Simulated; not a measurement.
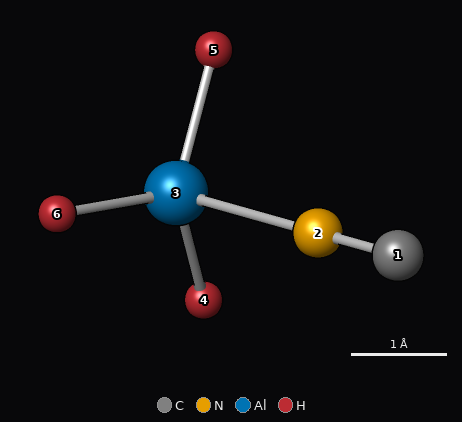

Figure 1. The input geometry (ball-and-stick view, seen at a tilt; atoms are numbered from 1 in the order of the input). Sticks mark near contacts.

**Geometry relaxation, with input and output: CH3AlN**

- system: CH3AlN, multiplicity 2
- method: B3LYP/def2-SVP, UKS

Figures and captions count atoms from 1; the log counts them from 0 in places.

**The input**
```yaml
crystal:
  periodic: [false, false, false]
  atoms:
    - {symbol: C, position_ang: [-0.344500, 0.533500, -0.424400]}
    - {symbol: "N", position_ang: [0.175300, -0.267700, 0.204000]}
    - {symbol: Al, position_ang: [1.099600, -1.682300, 1.317900]}
    - {symbol: H, position_ang: [0.538100, -2.991100, 0.588600]}
    - {symbol: H, position_ang: [0.491000, -1.317100, 2.752000]}
    - {symbol: H, position_ang: [2.621300, -1.275300, 1.036200]}
basis:
  gaussian:
    orbitals: def2-SVP
magnetization:
  spin_polarized: true
  initial_magnetization: 1
hamiltonian:
  xc: {name: B3LYP}
relax: {}
```

Run on 1 thread of Arm Neoverse V1, 24 GiB of memory available, shared host.

Launch command:
```bash
dft run job.yaml --threads 1 --pin off --max-ram 3480MiB --events-out events.jsonl --progress --plain --runs-dir runs
```

**What the program printed**
```
The last accepted step is kept in runs//last_step.txt (removed where the run ends without a failure and the disk answers)
Functional definition: B3LYP
  name "B3LYP"
  parameter a0 = 0.2
  parameter ax = 0.72
  parameter ac = 0.81
  exchange = (1 - a0 - ax)*slater_x + ax*b88_x + a0*exact_x
  correlation = (1 - ac)*vwn_rpa_c + ac*lyp_c
660 factors; integrals over basis functions are off by at most 2.0e-4 eV
mean field evaluation 1: about -9160.5257 eV, gradient 3.0e1 eV
mean field evaluation 2: about -9148.0116 eV, gradient 5.4e1 eV
mean field evaluation 4: about -9163.2755 eV, gradient 1.5e1 eV
mean field evaluation 8: about -9165.2693 eV, gradient 3.3e0 eV
mean field evaluation 16: about -9165.3844 eV, gradient 2.7e-5 eV
mean field evaluation 32: about -9165.3143 eV, gradient 1.1e0 eV
mean field evaluation 64: about -9165.3838 eV, gradient 4.5e-2 eV
mean field -9165.38442300 eV, -336.8216650247 hartree, gradient 8.5e-6 eV, S^2 0.760245; 6 other end points of the search recorded, 0 dependent functions left out
the calculation of the forces begins
reference -9165.38465882 eV, -336.8216736906 hartree; 15, 14 occupied and 46, 47 virtual orbitals, 660 factors
relax step   1: F+E_penalty+E_count = -9165.38442300 eV  Δ(F+E_penalty+E_count) = +0.000e0 eV  max|allowed force component| = 3.193e0 eV/Å  Δτ_max = 0.0000 Å  (276 SCF iters, accepted)
these checks for a lower state are left out or cut short: starts, cluster_reference, orbital_swaps, neighbouring_geometries, increment
660 factors; integrals over basis functions are off by at most 2.4e-4 eV
mean field -9165.76692020 eV, -336.8357215374 hartree, gradient 4.9e-5 eV, S^2 0.760808; 1 other end points of the search recorded, 0 dependent functions left out
[... from here on the field's lines of each further geometry are left out, up to the last ...]
relax step   2: F+E_penalty+E_count = -9165.76692020 eV  Δ(F+E_penalty+E_count) = -3.825e-1 eV  max|allowed force component| = 1.506e0 eV/Å  Δτ_max = 0.1949 Å  (82 SCF iters, accepted)
relax step   3: F+E_penalty+E_count = -9165.91985884 eV  Δ(F+E_penalty+E_count) = -1.529e-1 eV  max|allowed force component| = 2.499e0 eV/Å  Δτ_max = 0.1947 Å  (47 SCF iters, accepted)
relax step   4: F+E_penalty+E_count = -9166.12899798 eV  Δ(F+E_penalty+E_count) = -2.091e-1 eV  max|allowed force component| = 5.396e-1 eV/Å  Δτ_max = 0.1987 Å  (33 SCF iters, accepted)
relax step   5: F+E_penalty+E_count = -9166.16547862 eV  Δ(F+E_penalty+E_count) = -3.648e-2 eV  max|allowed force component| = 4.483e-1 eV/Å  Δτ_max = 0.0903 Å  (35 SCF iters, accepted)
relax step   6: F+E_penalty+E_count = -9166.17741484 eV  Δ(F+E_penalty+E_count) = -1.194e-2 eV  max|allowed force component| = 2.989e-1 eV/Å  Δτ_max = 0.0344 Å  (35 SCF iters, accepted)
relax step   7: F+E_penalty+E_count = -9166.23185388 eV  Δ(F+E_penalty+E_count) = -5.444e-2 eV  max|allowed force component| = 5.541e-1 eV/Å  Δτ_max = 0.1965 Å  (36 SCF iters, accepted)
relax step   8: F+E_penalty+E_count = -9166.25430633 eV  Δ(F+E_penalty+E_count) = -2.245e-2 eV  max|allowed force component| = 1.121e0 eV/Å  Δτ_max = 0.1920 Å  (32 SCF iters, accepted)
relax step   9: F+E_penalty+E_count = -9166.36729162 eV  Δ(F+E_penalty+E_count) = -1.130e-1 eV  max|allowed force component| = 9.675e-1 eV/Å  Δτ_max = 0.1605 Å  (33 SCF iters, accepted)
relax step  10: F+E_penalty+E_count = -9166.41924450 eV  Δ(F+E_penalty+E_count) = -5.195e-2 eV  max|allowed force component| = 8.690e-1 eV/Å  Δτ_max = 0.1919 Å  (32 SCF iters, accepted)
relax step  11: F+E_penalty+E_count = -9166.47897699 eV  Δ(F+E_penalty+E_count) = -5.973e-2 eV  max|allowed force component| = 1.219e-1 eV/Å  Δτ_max = 0.0875 Å  (32 SCF iters, accepted)
relax step  12: F+E_penalty+E_count = -9166.48340284 eV  Δ(F+E_penalty+E_count) = -4.426e-3 eV  max|allowed force component| = 3.719e-2 eV/Å  Δτ_max = 0.0547 Å  (32 SCF iters, accepted)
relax step  13: F+E_penalty+E_count = -9166.48396723 eV  Δ(F+E_penalty+E_count) = -5.644e-4 eV  max|allowed force component| = 1.337e-2 eV/Å  Δτ_max = 0.0142 Å  (27 SCF iters, accepted)
relax step  14: F+E_penalty+E_count = -9166.48401812 eV  Δ(F+E_penalty+E_count) = -5.089e-5 eV  max|allowed force component| = 1.408e-2 eV/Å  Δτ_max = 0.0027 Å  (26 SCF iters, accepted)
the calculation of the forces begins
reference -9166.48433418 eV, -336.8620860150 hartree; 15, 14 occupied and 46, 47 virtual orbitals, 662 factors
relax step  15: F+E_penalty+E_count = -9166.48410631 eV  Δ(F+E_penalty+E_count) = -8.818e-5 eV  max|allowed force component| = 8.472e-3 eV/Å  Δτ_max = 0.0093 Å  (30 SCF iters, accepted)
662 factors; integrals over basis functions are off by at most 7.7e-4 eV
mean field evaluation 192: about -9166.4841 eV, gradient 1.7e-2 eV
```

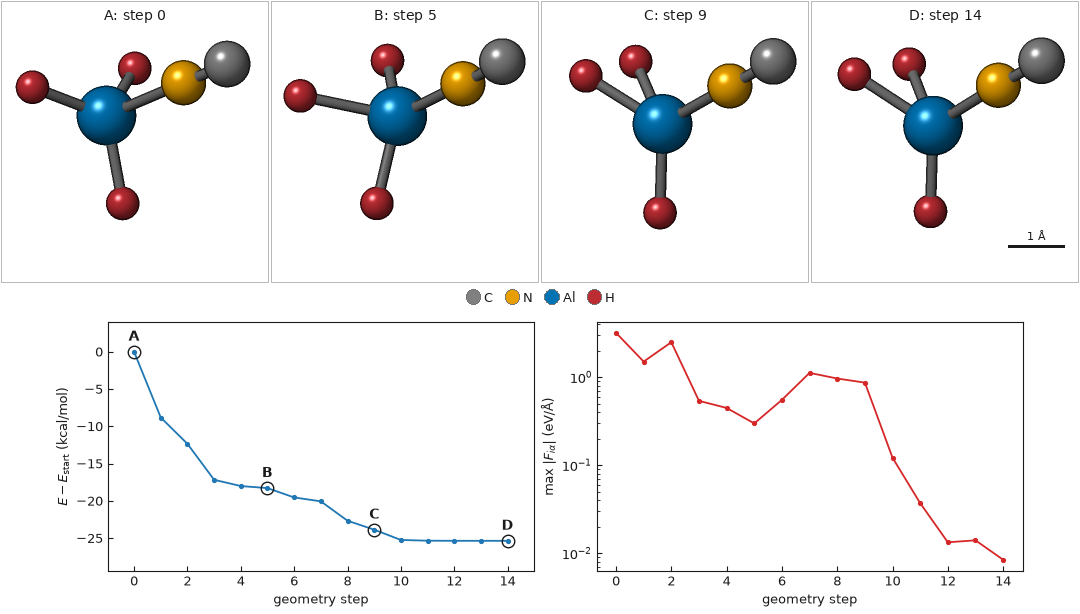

Figure 2. Frames of the relaxation (ball-and-stick view, seen at a tilt) above the curves, on which the letters mark them (the first geometry is step 0 here and step 1 in the log).

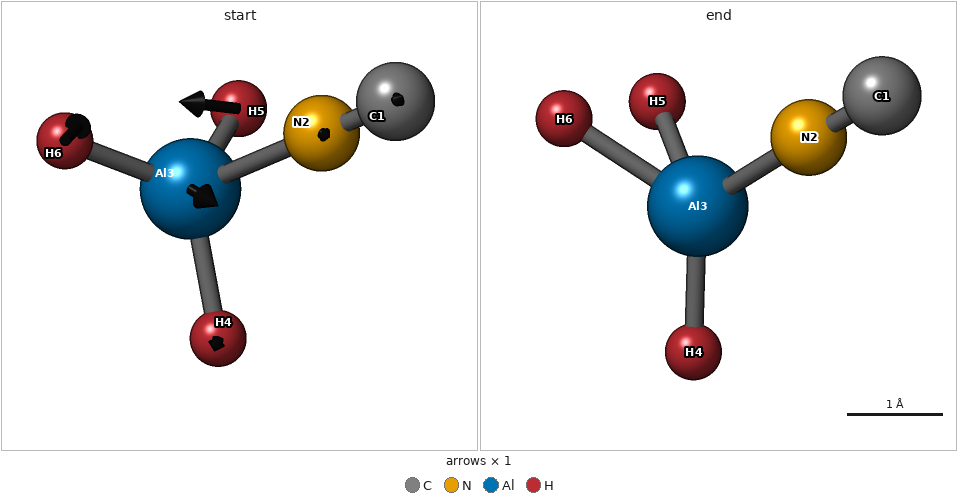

Figure 3. Before (left) and after (right) the relaxation, at one scale (ball-and-stick view, seen at a tilt). The black arrows give the displacements, at true length. The largest moves after the best rigid fit, 0.71 Å, are those of H5 and H6. By element the largest moves are H 0.71 Å, Al 0.42 Å, C 0.13 Å, N 0.12 Å. Among the contacts that change: N2–Al3 2.024 → 1.816 Å, Al3–H5 1.600 → 1.687 Å, C1–N2 1.143 → 1.182 Å, Al3–H4 1.600 → 1.563 Å. Among the angles that change: H5–Al3–H6 117.5° → 51.6°, N2–Al3–H4 99.2° → 122.4°, N2–Al3–H5 99.2° → 111.7°. The energy falls by 25.4 kcal/mol in 14 geometry steps. Largest force component: 3.2 eV/Å at the start, 0.0085 eV/Å at the end. (Atoms are counted from 1 in the order of the input.)

```
mean field -9166.48410631 eV, -336.8620776407 hartree, gradient 1.9e-5 eV, S^2 0.753253; 1 other end points of the search recorded, 0 dependent functions left out
the calculation of the forces begins
reference -9166.48433418 eV, -336.8620860150 hartree; 15, 14 occupied and 46, 47 virtual orbitals, 662 factors
Total energy: -9166.48433418 eV, -336.8620860150 hartree
Atom 0 at    -0.428609     0.650639    -0.433893 Å, force    -0.004895     0.007526    -0.003379 eV/Å
Atom 1 at     0.082062    -0.250725     0.135516 Å, force     0.005770    -0.008472     0.003650 eV/Å
Atom 2 at     0.844877    -1.669472     0.974326 Å, force     0.001608    -0.000151     0.002214 eV/Å
Atom 3 at     0.583957    -3.144592     0.528565 Å, force    -0.000611     0.000222    -0.000808 eV/Å
Atom 4 at     1.177343    -1.330426     2.592634 Å, force    -0.000854     0.000955    -0.000852 eV/Å
Atom 5 at     2.321171    -1.255424     1.677151 Å, force    -0.001018    -0.000080    -0.000825 eV/Å
Dipole moment:     0.329009    -0.470144     0.374303 e Å
```

**Trajectory as extended XYZ (Å, eV, eV/Å), 15 frames, from step=1 to step=15**
```
6
Properties=species:S:1:pos:R:3:forces:R:3 step=1 energy=-9165.38442
C    -0.3445    0.5335   -0.4244   -1.4630   2.4909  -1.9521
N     0.1753   -0.2677    0.2040    1.6905  -3.1934   2.5011
Al    1.0996   -1.6823    1.3179   -1.4820   0.9818  -0.7943
H     0.5381   -2.9911    0.5886    0.3170  -0.2383  -0.2108
H     0.4910   -1.3171    2.7520    0.3061   0.1512   0.2927
H     2.6213   -1.2753    1.0362    0.6314  -0.1923   0.1633
6
Properties=species:S:1:pos:R:3:forces:R:3 step=2 energy=-9165.76692
C    -0.4007    0.5803   -0.4618   -0.1820   0.4246  -0.3324
N     0.0922   -0.2578    0.1946    0.7760  -1.3612   1.0702
Al    0.9965   -1.6351    1.2790   -1.5064   1.0154  -0.8217
H     0.6518   -3.0228    0.4990    0.3093   0.1033   0.0943
H     0.6018   -1.2360    2.8082    0.3144  -0.0582  -0.1140
H     2.6391   -1.4285    1.1553    0.2887  -0.1239   0.1036
6
Properties=species:S:1:pos:R:3:forces:R:3 step=3 energy=-9165.91986
C    -0.3721    0.5477   -0.4362    0.2370  -0.5227   0.4070
N     0.0944   -0.3149    0.2389   -1.2983   2.4994  -1.9569
Al    0.8622   -1.5251    1.1908    0.3190  -2.1213   1.6414
H     0.7188   -3.0101    0.4815    0.3405   0.3415   0.1995
H     0.6689   -1.2145    2.8021    0.3551  -0.0998  -0.3701
H     2.6086   -1.4831    1.1973    0.0468  -0.0971   0.0791
6
Properties=species:S:1:pos:R:3:forces:R:3 step=4 energy=-9166.12900
C    -0.3776    0.6364   -0.5048    0.1793  -0.5396   0.4188
N     0.0034   -0.2520    0.1880   -0.2577   0.5254  -0.4078
Al    0.6954   -1.5768    1.2263    0.2564  -0.2019   0.1554
H     0.9144   -3.0183    0.4632   -0.1864   0.4465   0.3406
H     0.8659   -1.1950    2.8190   -0.1626  -0.2213  -0.5251
H     2.4793   -1.5944    1.2826    0.1710  -0.0091   0.0180
6
Properties=species:S:1:pos:R:3:forces:R:3 step=5 energy=-9166.16548
C    -0.4227    0.6339   -0.5037    0.0061  -0.1026   0.0779
N     0.0065   -0.2358    0.1750    0.2328  -0.1730   0.1471
Al    0.7802   -1.5524    1.2074   -0.4483   0.0980  -0.1406
H     0.8493   -3.0060    0.5088    0.0446   0.1831   0.0639
H     0.8079   -1.2384    2.7908    0.0640  -0.0057  -0.1687
H     2.5595   -1.6013    1.2960    0.1008   0.0002   0.0203
6
Properties=species:S:1:pos:R:3:forces:R:3 step=6 energy=-9166.17742
C    -0.4070    0.6341   -0.5008   -0.0223  -0.0406   0.0284
N     0.0122   -0.2409    0.1759    0.1832  -0.1619   0.1588
Al    0.7563   -1.5686    1.2062   -0.2989   0.0456  -0.2286
H     0.8399   -3.0112    0.5107   -0.0117   0.1227   0.0595
H     0.8285   -1.2450    2.7803    0.0617   0.0048  -0.0822
H     2.5509   -1.5685    1.3021    0.0879   0.0293   0.0642
6
Properties=species:S:1:pos:R:3:forces:R:3 step=7 energy=-9166.23185
C    -0.3585    0.6384   -0.4793   -0.0499   0.0635  -0.0483
N     0.0353   -0.2646    0.1733   -0.1125   0.0946  -0.0297
Al    0.6657   -1.6446    1.1623    0.5541   0.0940  -0.0679
H     0.7473   -3.0523    0.5142   -0.2109  -0.3199  -0.0733
H     0.9517   -1.2767    2.7008    0.0820  -0.0110   0.0506
H     2.5393   -1.4003    1.4030   -0.2627   0.0787   0.1687
6
Properties=species:S:1:pos:R:3:forces:R:3 step=8 energy=-9166.25431
C    -0.3409    0.6409   -0.4598   -0.0049  -0.0040   0.0023
N     0.0530   -0.2822    0.1655   -0.3323   0.3676  -0.2705
Al    0.6309   -1.6972    1.1068    1.1214   0.4892   0.4891
H     0.6496   -3.0953    0.5038   -0.2165  -0.6703  -0.1904
H     1.0861   -1.2959    2.6187   -0.0197  -0.1003  -0.0639
H     2.5021   -1.2703    1.5393   -0.5480  -0.0823   0.0335
6
Properties=species:S:1:pos:R:3:forces:R:3 step=9 energy=-9166.36729
C    -0.4031    0.6418   -0.4594    0.1494  -0.3355   0.2180
N     0.0424   -0.2751    0.1476   -0.3672   0.7213  -0.4271
Al    0.7053   -1.6753    1.0532    0.9675   0.0263   0.3716
H     0.6157   -3.1087    0.4742   -0.1215  -0.2508   0.0278
H     1.1782   -1.2674    2.5773   -0.0489  -0.1122  -0.0237
H     2.4424   -1.3153    1.6814   -0.5793  -0.0491  -0.1666
6
Properties=species:S:1:pos:R:3:forces:R:3 step=10 energy=-9166.41924
C    -0.4527    0.6481   -0.4509    0.3929  -0.7497   0.4679
N     0.0560   -0.2582    0.1314   -0.2022   0.7125  -0.2753
Al    0.8556   -1.6489    1.0010   -0.6909  -0.5933  -0.8690
H     0.5925   -3.1375    0.4673    0.1191   0.4599   0.3282
H     1.2621   -1.2742    2.5669   -0.1336  -0.0274   0.2893
H     2.2673   -1.3292    1.7585    0.5146   0.1980   0.0589
6
Properties=species:S:1:pos:R:3:forces:R:3 step=11 energy=-9166.47898
C    -0.4338    0.6602   -0.4345    0.0054  -0.0343   0.0107
N     0.0696   -0.2516    0.1254    0.0521   0.0219   0.0228
Al    0.8415   -1.6658    0.9653    0.0051  -0.0049  -0.0274
H     0.5846   -3.1450    0.5374    0.0123  -0.0116  -0.0183
H     1.2094   -1.3338    2.5624   -0.0354   0.0290   0.1219
H     2.3096   -1.2640    1.7183   -0.0395   0.0000  -0.1097
6
Properties=species:S:1:pos:R:3:forces:R:3 step=12 energy=-9166.48340
C    -0.4201    0.6584   -0.4309   -0.0265   0.0258  -0.0239
N     0.0751   -0.2541    0.1338    0.0210  -0.0210   0.0256
Al    0.8351   -1.6695    0.9800    0.0372  -0.0306  -0.0217
H     0.5962   -3.1483    0.5327   -0.0244   0.0078  -0.0046
H     1.1698   -1.3278    2.5927    0.0123   0.0071   0.0097
H     2.3247   -1.2586    1.6660   -0.0196   0.0109   0.0149
6
Properties=species:S:1:pos:R:3:forces:R:3 step=13 energy=-9166.48397
C    -0.4214    0.6569   -0.4289   -0.0083  -0.0052  -0.0045
N     0.0778   -0.2555    0.1332    0.0056   0.0126   0.0035
Al    0.8412   -1.6722    0.9740    0.0134  -0.0098   0.0049
H     0.5873   -3.1496    0.5307   -0.0030   0.0063   0.0010
H     1.1787   -1.3285    2.5899   -0.0062  -0.0005  -0.0014
H     2.3172   -1.2511    1.6754   -0.0015  -0.0033  -0.0035
6
Properties=species:S:1:pos:R:3:forces:R:3 step=14 energy=-9166.48402
C    -0.4228    0.6558   -0.4288   -0.0057  -0.0086  -0.0019
N     0.0784   -0.2555    0.1334    0.0072   0.0141   0.0012
Al    0.8439   -1.6718    0.9735   -0.0020  -0.0044  -0.0005
H     0.5861   -3.1483    0.5307   -0.0006  -0.0002  -0.0012
H     1.1762   -1.3283    2.5905   -0.0003   0.0003   0.0024
H     2.3190   -1.2520    1.6749    0.0014  -0.0012   0.0000
6
Properties=species:S:1:pos:R:3:forces:R:3 step=15 energy=-9166.48411
C    -0.4286    0.6506   -0.4339   -0.0049   0.0075  -0.0034
N     0.0821   -0.2507    0.1355    0.0058  -0.0085   0.0037
Al    0.8449   -1.6695    0.9743    0.0016  -0.0002   0.0022
H     0.5840   -3.1446    0.5286   -0.0006   0.0002  -0.0008
H     1.1773   -1.3304    2.5926   -0.0009   0.0010  -0.0009
H     2.3212   -1.2554    1.6772   -0.0010  -0.0001  -0.0008
```

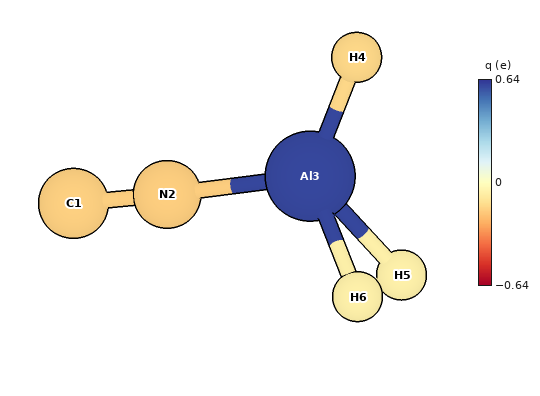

Figure 4. Mulliken charges, as the colour of each atom (ball-and-stick view, seen at a tilt; atoms are numbered from 1 in the order of the input). By element: C −0.17, N −0.17, Al +0.60 and H −0.15 to −0.06 e.

**Key numbers**

```tsv
quantity	value
outcome	converged
total energy	−336.862086 hartree
basis functions	61
largest force	0.011 eV/Å
⟨S²⟩	0.753
SCF solution under orbital rotations	stable
dipole moment	3.29 D
wall time	51 s
peak memory	0.15 GiB
```
